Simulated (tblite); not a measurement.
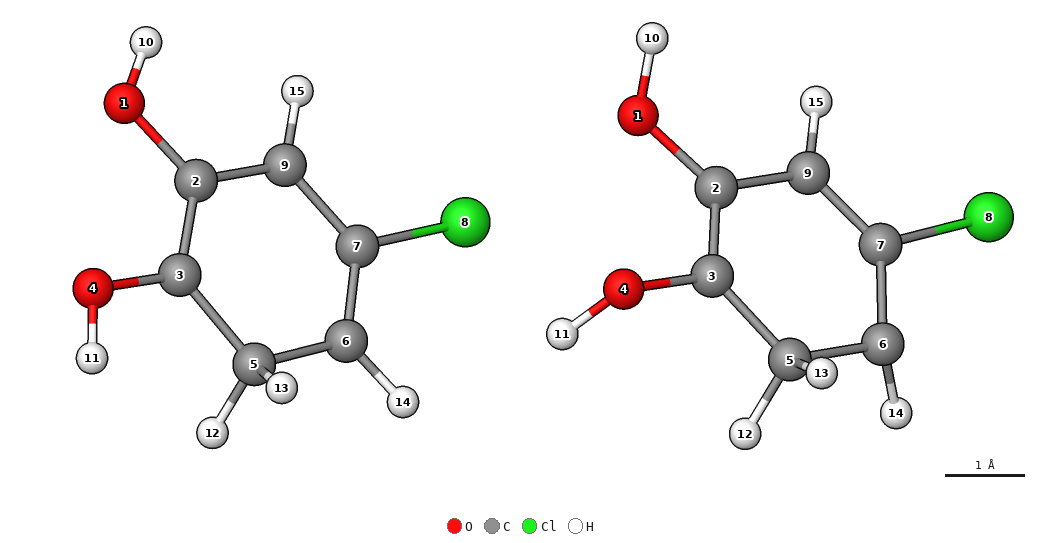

Two geometries of C6H6ClO2 (multiplicity 2), drawn at one scale. One is the start of a relaxation, the other its converged end. A ball-and-stick model, seen at a tilt.

These are results of GFN2-xTB geometry optimisation, gas phase (tblite), not measurements. 

Which geometry has the lower energy?

The left one is the relaxed one. After 97 geometry steps the energy has fallen by 38.7 kcal/mol. The largest move after the best rigid fit is that of H11, 0.92 Å. Largest moves by element: H 0.92 Å, C 0.26 Å, O 0.21 Å, Cl 0.09 Å. Among the contacts that change: C6–C7 1.462 → 1.352 Å, C7–C9 1.305 → 1.403 Å, O1–H10 1.030 → 0.964 Å, C2–C9 1.454 → 1.402 Å. Bond angles that change, for instance: C2–O1–H10 122.4° → 109.3°, C3–O4–H11 123.2° → 110.2°, C7–C6–H14 113.0° → 121.6°. Groups turn about C3–O4 by about 80°, O1–C2 by about 55°.

Time and hardware: the GFN2-xTB geometry optimisation behind this (15 atoms in its input) needed 0.76 s of wall time on one thread of Arm Neoverse V1, with a peak memory of 0.18 GiB. The host was shared, so the time is rough.
